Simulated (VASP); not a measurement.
# NiSb (Breithauptite) with LDA + U: from relaxation to properties, part 8 of 13

Wanted: the relaxed cell of NiSb (Breithauptite) and its properties. The start is a cell from a database of measured crystal structures.

VASP 6.6.1, plane waves and PAW; the level of theory is named at each step.

Still holding for the runs below: This run allows spin, but its moments start at zero, where symmetry between the spins tends to hold them, although Ni can carry a moment. The k-mesh is coarse for a metal. A U on the itinerant d states of such a compound is hard to justify; it moves the bands at the Fermi level.

So far. Step 8 (Relaxing cell and atoms (LDA + U)): It ends with forces that vanish by symmetry and a pressure of -0.02 GPa. Step 9 (Second relaxation): It ends with forces that vanish by symmetry and a pressure of -0.02 GPa. The volume moved by only 0.13 %, so the volume is settled.

## (10) Single point with fields (LDA + U)

Level of this step: LDA, DFT+U (Ni d 4 eV), zero-moment start; plane waves and PAW (Ni, Sb) (VASP).

A single point on the relaxed cell gives a clean self-consistent state, with density, ELF and potential written out.

Contents of INCAR:

```
SYSTEM = NiSb
PREC = Accurate
ENCUT = 400
EDIFF = 1E-06
NELM = 100
ISMEAR = 0
SIGMA = 0.05
LREAL = .FALSE.
ALGO = Normal
GGA = CA
NBANDS = 23
ISPIN = 2
MAGMOM = 0 0 -0 -0
LDAU = .TRUE.
LDAUTYPE = 2
LDAUL = 2 -1
LDAUU = 4 0
LDAUJ = 0 0
LDAUPRINT = 1
LASPH = .TRUE.
LMAXMIX = 4
LORBIT = 11
LWAVE = .FALSE.
LCHARG = .TRUE.
ISIF = 2
LELF = .TRUE.
LVHAR = .TRUE.
```

Contents of POSCAR:

```
NiSb
1.0
    3.8277166359      0.0000000000      0.0000000000
   -1.9138583179      3.3148998451      0.0000000000
    0.0000000000      0.0000000000      4.9966405976
Ni Sb
2 2
Direct
    0.0000000000      0.0000000000      0.0000000000
    0.0000000000      0.0000000000      0.5000000000
    0.3333333333      0.6666666667      0.2500000000
    0.6666666667      0.3333333333      0.7500000000
```

Contents of KPOINTS:

```
Automatic mesh
0
Gamma
7 7 5
0 0 0
```

The projector-augmented-wave data sets are Ni and Sb (LDA family, release 64).

Run with:

```bash
$ mpirun -np 8 vasp_std
```

The log of the run:

```text
[banner, memory and clock lines left out]
running    8 mpi-ranks, on    1 nodes
 distrk:  each k-point on    8 cores,    1 groups
 distr:  one band on    1 cores,    8 groups

 POSCAR found type information on POSCAR NiSb
 POSCAR found :  2 types and       4 ions
 [... a notice as in an earlier step ...]

 LDA part: xc-table for (Slater(with rela. corr.)+CA(PZ))
 , standard interpolation
|                                                                             |
|           W    W    AA    RRRRR   N    N  II  N    N   GGGG   !!!           |
|           W    W   A  A   R    R  NN   N  II  NN   N  G    G  !!!           |
|           W    W  A    A  R    R  N N  N  II  N N  N  G       !!!           |
|           W WW W  AAAAAA  RRRRR   N  N N  II  N  N N  G  GGG   !            |
|           WW  WW  A    A  R   R   N   NN  II  N   NN  G    G                |
|           W    W  A    A  R    R  N    N  II  N    N   GGGG   !!!           |
|                                                                             |
|     The number of bands has been changed from the values supplied in        |
|     The orbitals not found in the WAVECAR file will be initialized with     |
|     random numbers, which is usually adequate. For correlated               |
|     calculations, however, you should redo the groundstate calculation.     |
|     I found NBANDS = 23. Now, NBANDS = 24.                                  |
|                                                                             |

 POSCAR, INCAR and KPOINTS ok, starting setup
 FFT: planning ... GRIDC
 FFT: planning ... GRID_SOFT
 FFT: planning ... GRID
 WAVECAR not read
 entering main loop
       N       E                     dE             d eps       ncg     rms          rms(c)
DAV:   1     0.157278552322E+03    0.15728E+03   -0.10301E+04  2320   0.108E+03
DAV:   2    -0.114266511793E+02   -0.16871E+03   -0.16033E+03  2440   0.251E+02
DAV:   3    -0.200669492122E+02   -0.86403E+01   -0.85346E+01  2848   0.732E+01
DAV:   4    -0.202231208186E+02   -0.15617E+00   -0.15613E+00  2560   0.962E+00
DAV:   5    -0.202280819260E+02   -0.49611E-02   -0.49610E-02  2928   0.171E+00    0.112E+01
DAV:   6    -0.201669485355E+02    0.61133E-01   -0.45476E+00  2656   0.387E+01    0.678E+00
DAV:   7    -0.196646793472E+02    0.50227E+00   -0.25251E+00  2744   0.321E+01    0.493E+00
DAV:   8    -0.195500509725E+02    0.11463E+00   -0.50992E-01  3008   0.925E+00    0.517E-01
DAV:   9    -0.195490944698E+02    0.95650E-03   -0.19454E-02  2688   0.110E+00    0.296E-01
DAV:  10    -0.195487446652E+02    0.34980E-03   -0.37521E-03  2576   0.533E-01    0.101E-01
DAV:  11    -0.195487714011E+02   -0.26736E-04   -0.60980E-04  3024   0.255E-01    0.452E-02
DAV:  12    -0.195487835463E+02   -0.12145E-04   -0.46005E-05  2752   0.551E-02    0.385E-02
DAV:  13    -0.195487795573E+02    0.39890E-05   -0.98371E-06  2768   0.247E-02    0.113E-02
DAV:  14    -0.195487790819E+02    0.47543E-06   -0.22312E-06  2408   0.165E-02
   1 F= -.19548779E+02 E0= -.19547777E+02  d E =-.200472E-02  mag=    -0.0000
```

The job ended after 7.8 s (8 MPI ranks of AMD EPYC 9R45, shared host; peak memory 0.75 GiB).

From OUTCAR (step 10):

```text
   k-points           NKPTS =     24   k-points in BZ     NKDIM =     24   number of bands    NBANDS=     24

   NELECT =      30.0000    total number of electrons

atom =   1  type =  1  l = 2

 onsite density matrix

spin component  1

  0.8755 -0.0000 -0.0000  0.0447 -0.0000
 -0.0000  0.8699 -0.0000  0.0000  0.0447
 -0.0000 -0.0000  0.8928 -0.0000 -0.0000
  0.0447  0.0000 -0.0000  0.8699  0.0000
 -0.0000  0.0447 -0.0000  0.0000  0.8755

spin component  2

 occupancies and eigenvectors

  o =  0.8279  v = -0.1930 -0.6995  0.0000  0.2056  0.6566  0.0000  0.0000  0.0000  0.0000  0.0000      0.0000  0.0000  0.0000  0.0000  0.0000  0.0000  0.0000  0.0000  0.0000  0.0000
  o =  0.8279  v =  0.6566 -0.2056  0.0000 -0.6995  0.1930  0.0000  0.0000  0.0000  0.0000  0.0000      0.0000  0.0000  0.0000  0.0000  0.0000  0.0000  0.0000  0.0000  0.0000  0.0000
  o =  0.8279  v =  0.0000  0.0000  0.0000  0.0000  0.0000 -0.1930 -0.6995  0.0000  0.2056  0.6566      0.0000  0.0000  0.0000  0.0000  0.0000  0.0000  0.0000  0.0000  0.0000  0.0000
  o =  0.8279  v =  0.0000  0.0000  0.0000  0.0000  0.0000  0.6566 -0.2056  0.0000 -0.6995  0.1930      0.0000  0.0000  0.0000  0.0000  0.0000  0.0000  0.0000  0.0000  0.0000  0.0000
  o =  0.8928  v =  0.0000  0.0000  0.0000  0.0000  0.0000  0.0000  0.0000  1.0000  0.0000  0.0000      0.0000  0.0000  0.0000  0.0000  0.0000  0.0000  0.0000  0.0000  0.0000  0.0000
  o =  0.8928  v =  0.0000  0.0000  1.0000  0.0000  0.0000  0.0000  0.0000  0.0000  0.0000  0.0000      0.0000  0.0000  0.0000  0.0000  0.0000  0.0000  0.0000  0.0000  0.0000  0.0000
  o =  0.9175  v =  0.0000  0.0000  0.0000  0.0000  0.0000 -0.2056  0.6566 -0.0000 -0.1930  0.6995      0.0000  0.0000  0.0000  0.0000  0.0000  0.0000  0.0000  0.0000  0.0000  0.0000
  o =  0.9175  v =  0.0000  0.0000  0.0000  0.0000  0.0000  0.6995  0.1930 -0.0000  0.6566  0.2056      0.0000  0.0000  0.0000  0.0000  0.0000  0.0000  0.0000  0.0000  0.0000  0.0000
  o =  0.9175  v = -0.2056  0.6566 -0.0000 -0.1930  0.6995  0.0000  0.0000  0.0000  0.0000  0.0000      0.0000  0.0000  0.0000  0.0000  0.0000  0.0000  0.0000  0.0000  0.0000  0.0000
  o =  0.9175  v =  0.6995  0.1930 -0.0000  0.6566  0.2056  0.0000  0.0000  0.0000  0.0000  0.0000      0.0000  0.0000  0.0000  0.0000  0.0000  0.0000  0.0000  0.0000  0.0000  0.0000

atom =   2  type =  1  l = 2

 onsite density matrix

spin component  1

  0.8755  0.0000 -0.0000 -0.0447 -0.0000
  0.0000  0.8699  0.0000  0.0000 -0.0447
 -0.0000  0.0000  0.8928  0.0000 -0.0000
 -0.0447  0.0000  0.0000  0.8699 -0.0000
 -0.0000 -0.0447 -0.0000 -0.0000  0.8755

spin component  2

 occupancies and eigenvectors

  o =  0.8279  v = -0.1930  0.6995  0.0000 -0.2056  0.6566  0.0000  0.0000  0.0000  0.0000  0.0000      0.0000  0.0000  0.0000  0.0000  0.0000  0.0000  0.0000  0.0000  0.0000  0.0000
  o =  0.8279  v =  0.6566  0.2056  0.0000  0.6995  0.1930  0.0000  0.0000  0.0000  0.0000  0.0000      0.0000  0.0000  0.0000  0.0000  0.0000  0.0000  0.0000  0.0000  0.0000  0.0000
  o =  0.8279  v =  0.0000  0.0000  0.0000  0.0000  0.0000 -0.1930  0.6995  0.0000 -0.2056  0.6566      0.0000  0.0000  0.0000  0.0000  0.0000  0.0000  0.0000  0.0000  0.0000  0.0000
  o =  0.8279  v =  0.0000  0.0000  0.0000  0.0000  0.0000  0.6566  0.2056  0.0000  0.6995  0.1930      0.0000  0.0000  0.0000  0.0000  0.0000  0.0000  0.0000  0.0000  0.0000  0.0000
  o =  0.8928  v =  0.0000  0.0000  0.0000  0.0000  0.0000  0.0000 -0.0000  1.0000 -0.0000  0.0000      0.0000  0.0000  0.0000  0.0000  0.0000  0.0000  0.0000  0.0000  0.0000  0.0000
  o =  0.8928  v =  0.0000 -0.0000  1.0000 -0.0000  0.0000  0.0000  0.0000  0.0000  0.0000  0.0000      0.0000  0.0000  0.0000  0.0000  0.0000  0.0000  0.0000  0.0000  0.0000  0.0000
  o =  0.9175  v =  0.0000  0.0000  0.0000  0.0000  0.0000 -0.2056 -0.6566 -0.0000  0.1930  0.6995      0.0000  0.0000  0.0000  0.0000  0.0000  0.0000  0.0000  0.0000  0.0000  0.0000
  o =  0.9175  v =  0.0000  0.0000  0.0000  0.0000  0.0000  0.6995 -0.1930 -0.0000 -0.6566  0.2056      0.0000  0.0000  0.0000  0.0000  0.0000  0.0000  0.0000  0.0000  0.0000  0.0000
  o =  0.9175  v = -0.2056 -0.6566 -0.0000  0.1930  0.6995  0.0000  0.0000  0.0000  0.0000  0.0000      0.0000  0.0000  0.0000  0.0000  0.0000  0.0000  0.0000  0.0000  0.0000  0.0000
  o =  0.9175  v =  0.6995 -0.1930 -0.0000 -0.6566  0.2056  0.0000  0.0000  0.0000  0.0000  0.0000      0.0000  0.0000  0.0000  0.0000  0.0000  0.0000  0.0000  0.0000  0.0000  0.0000

 E-fermi :  10.8413

 spin component 1
 k-point     1 :       0.0000    0.0000    0.0000
  band No.  band energies     occupation
    ...
      9       7.9954      1.00000
     10       7.9954      1.00000
     11       8.8725      1.00000
     12       8.8725      1.00000
     13      10.4049      1.00000
     14      11.7499      0.00000
     15      11.7499      0.00000
     16      13.4826      0.00000
     17      13.4826      0.00000
     18      14.2655      0.00000
    ...

 k-point     2 :       0.1429    0.0000    0.0000
  band No.  band energies     occupation
    ...
     11       8.8449      1.00000
     12       8.8729      1.00000
     13      10.0242      1.00000
     14      10.3135      1.00000
     15      10.7849      0.94473
     16      12.6665      0.00000
     17      14.2973      0.00000
     18      14.7653      0.00000
     19      15.8044      0.00000
     20      16.8889      0.00000
    ...

  Total        0.0267959      0.0267959      0.0244088      0.0000000     -0.0000000     -0.0000000
  in kB        0.6771592      0.6771592      0.6168345      0.0000000     -0.0000000     -0.0000000
  external PRESSURE =       0.6570509 kB  Pullay stress =       0.0000000 kB

 POSITION                                       TOTAL-FORCE (eV/Angst)
 -----------------------------------------------------------------------------------
      0.00000      0.00000      0.00000        -0.000000      0.000000      0.000000
      0.00000      0.00000      2.49832        -0.000000      0.000000      0.000000
     -0.00000      2.20993      1.24916        -0.000000      0.000000      0.000000
      1.91386      1.10497      3.74748         0.000000      0.000000     -0.000000
 -----------------------------------------------------------------------------------
    total drift:                               -0.000000      0.000000      0.000000

  FREE ENERGIE OF THE ION-ELECTRON SYSTEM (eV)
  ---------------------------------------------------
  free  energy   TOTEN  =       -19.5487790819 eV

  energy  without entropy=      -19.5467743609  energy(sigma->0) =      -19.54777672

 magnetization (x)
# of ion       s       p       d       tot
------------------------------------------
    1        0.000   0.000   0.000   0.000
    2        0.000   0.000   0.000   0.000
    3       -0.000  -0.000   0.000  -0.000
    4       -0.000  -0.000   0.000  -0.000
--------------------------------------------------
tot          0.000  -0.000   0.000   0.000

[... 6 parts as in an earlier step ...]

[... 10 further parts left out ...]
```

With spin, VASP writes an ELF for each channel.

Numbers from this step:

- electronic steps: 14
- bands: 24
- pressure: 0.06571 GPa

Valence electrons inside each PAW sphere by angular momentum. Sphere charges, by row:

| atom | s (e) | p (e) | d (e) | tot (e) |
| --- | --- | --- | --- | --- |
| Ni1 | 0.462 | 0.528 | 8.731 | 9.722 |
| Ni2 | 0.462 | 0.528 | 8.731 | 9.722 |
| Sb3 | 1.137 | 1.264 | 0.089 | 2.489 |
| Sb4 | 1.137 | 1.264 | 0.089 | 2.489 |

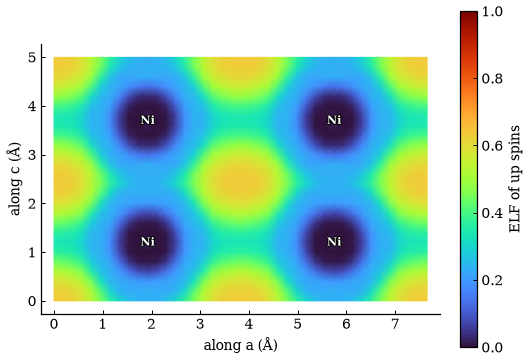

ELF of up spins in the ac plane at fractional y = 0.000, with atoms of Ni within 0.2 Å of it. It is the smooth field of the valence electrons, not physical close to the nuclei. The map starts off the cell's origin, so that atoms lie inside it.

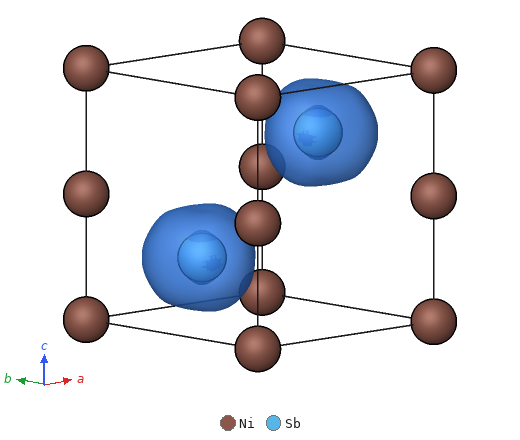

Surface of ELF of up spins = 0.69.

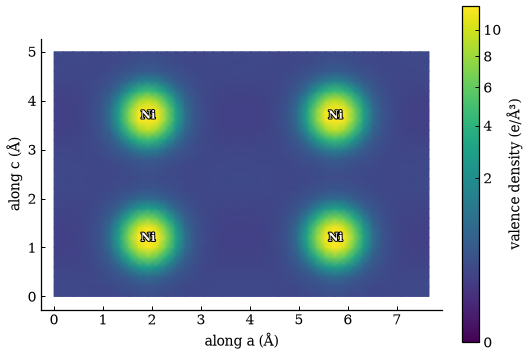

Valence density in the ac plane at fractional y = 0.000, with atoms of Ni within 0.2 Å of it. It is the smooth field of the valence electrons, not physical close to the nuclei. The map starts off the cell's origin, so that atoms lie inside it. The colour scale is stretched toward low values.

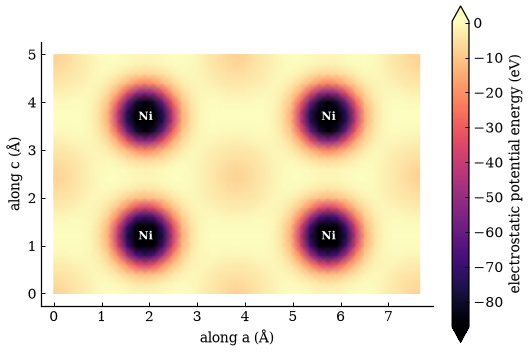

Electrostatic potential energy in the ac plane at fractional y = 0.000, with atoms of Ni within 0.2 Å of it. With pseudopotentials it is smooth inside the atoms' cores, unlike the true potential. The map starts off the cell's origin, so that atoms lie inside it.

In this run the pressure is 0.07 GPa, small enough to go on.

[end of part 8 of 13]

[Lines on the potential files, build, host, timing and source positions are cut from VASP's logs without a mark.]

[Logs are printed without paths, hosts, clocks, repeated set-up lines and the standing remarks that a program may print on its own settings, such as how far it seeks lower states.]

[Hosts, paths, dates, database ids (printed as entryN), source tags and the programs' standing remarks are cut or masked in the printed files.]

[A measured line is paired with the nearest computed mode of its activity, which favours agreement.]

[In band tables of VASP the shares of atoms and orbitals are scaled to a sum of 1 inside the atoms' spheres.]
